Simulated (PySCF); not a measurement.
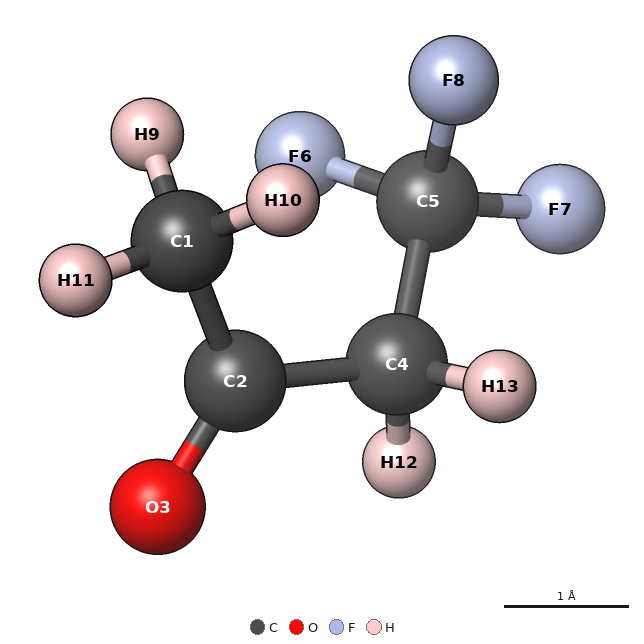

Numbered structure. Computed geometry: PBE0-D3(BJ)/def2-SVP optimisation. No frequency run is at hand to confirm it as a minimum.

Give these bond angles: C1–C2–O3, C1–C2–C4, C2–C1–H9, C2–C1–H10, C2–C1–H11, C2–C4–C5, C2–C4–H12, O3–C2–C4, C4–C5–F6, C4–C5–F7, C4–C5–F8, F6–C5–F8.

```json
{"angle": "C1–C2–O3", "degrees": "122.5"}
{"angle": "C1–C2–C4", "degrees": "118.5"}
{"angle": "C2–C1–H9", "degrees": "109.8"}
{"angle": "C2–C1–H10", "degrees": "111.3"}
{"angle": "C2–C1–H11", "degrees": "109.0"}
{"angle": "C2–C4–C5", "degrees": "116.6"}
{"angle": "C2–C4–H12", "degrees": "107.5"}
{"angle": "O3–C2–C4", "degrees": "119.0"}
{"angle": "C4–C5–F6", "degrees": "111.5"}
{"angle": "C4–C5–F7", "degrees": "111.0"}
{"angle": "C4–C5–F8", "degrees": "112.1"}
{"angle": "F6–C5–F8", "degrees": "107.2"}
```

Run time: the PBE0-D3(BJ)/def2-SVP geometry optimisation behind this (13 atoms in its input) needed 90 s (wall time) on one thread (processor not recorded).
